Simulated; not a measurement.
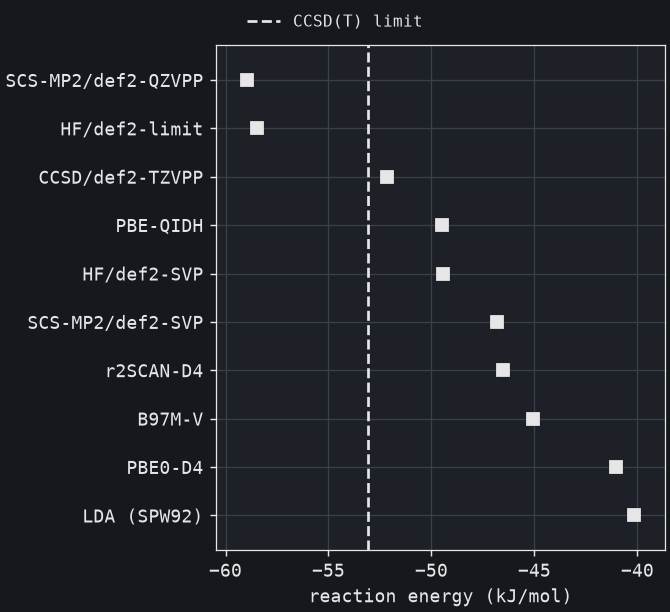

Electronic reaction energy of CH₅BClNSi (Cl[SiH2]B1CN1) + CH₆BN (BNC) → CH₇BClNSi (BN(C)[SiH2]Cl) + CH₄BN (B1CN1) (SMILES in brackets) at several levels (functionals in def2-TZVPP unless a basis is named), isolated molecules at PBE0-D4 triple-zeta geometries, minima by their frequencies, no zero-point or thermal terms. The line is frozen-core CCSD(T) at the basis limit (MP2 extrapolated from triple and quadruple zeta, plus CCSD(T) less MP2 in a smaller set). PBE-QIDH holds a correlation term that converges slowly with the basis, so part of the distance to the limit is basis error. No dispersion term is added to PBE-QIDH. The distance of SCS-MP2/def2-QZVPP, CCSD/def2-TZVPP, HF/def2-SVP and SCS-MP2/def2-SVP to the limit includes basis error.

What do zero-point energy and temperature add?

Answer. Zero-point change −5.3 kJ/mol; at 298.15 K and 1 bar the CCSD(T) limit plus thermal terms gives an enthalpy of reaction of −59.2 and a free energy of −54.4 kJ/mol (harmonic PBE0-D4 modes, ideal gas).

Give the values.

Answer.
```csv
level,kJ/mol,less CCSD(T) limit
SCS-MP2/def2-QZVPP,−59.0,−5.9
HF/def2-limit,−58.5,−5.4
CCSD/def2-TZVPP,−52.2,0.9
PBE-QIDH,−49.5,3.6
HF/def2-SVP,−49.5,3.6
SCS-MP2/def2-SVP,−46.8,6.3
r2SCAN-D4,−46.5,6.6
B97M-V,−45.1,8.0
PBE0-D4,−41.0,12.1
LDA (SPW92),−40.2,12.9
CCSD(T) limit,−53.1,0.0
```

Note: one conformer of each flexible molecule.
